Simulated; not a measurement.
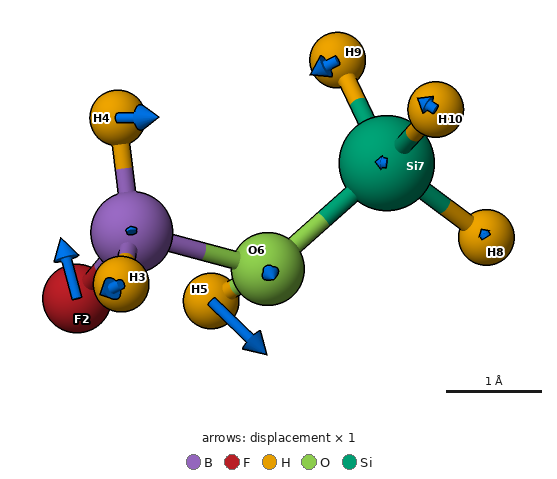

This is a relaxation of BSiH₆OF (started from a transition state, displaced along its imaginary mode). The starting structure is drawn; blue arrows show the displacements, at their true length. The two geometries are superimposed by the best rigid fit.

Style: ball-and-stick. Shown from a free direction.

Method: RKS PBE0-D4/def2-TZVP. (force threshold 0.005 eV/Å; at most 200 steps)

**What did the optimiser do to the structure, and how much energy did it gain?**

Over 20 accepted moves (21 points after the start) the energy falls by 99.5 kJ/mol. Largest force component: 7.5 eV/Å at the start, 0.0011 eV/Å at the end. The line search rejected the trial step at point 8 of the run, counted from 0. The atom that moves furthest after the best rigid fit is an H atom (0.84 Å). Largest moves by element: H 0.84 Å, F 0.69 Å, O 0.20 Å, Si 0.13 Å, B 0.09 Å. Among the contacts that change: H–O 0.880 → 0.963 Å, B–O 1.619 → 1.680 Å, B–F 1.402 → 1.375 Å, H–Si 1.486 → 1.474 Å. Among the angles between lasting bonds that change: B–O–H 75.1° → 111.8°, F–B–O 86.5° → 103.1°, B–O–Si 124.7° → 112.6°. Among other motions, groups turn about B–O by about 40°.

The PBE0-D4/def2-TZVP run behind this (10 atoms in its input) took 34 s (wall time) on 4 threads (processor not recorded). The program was a development build.
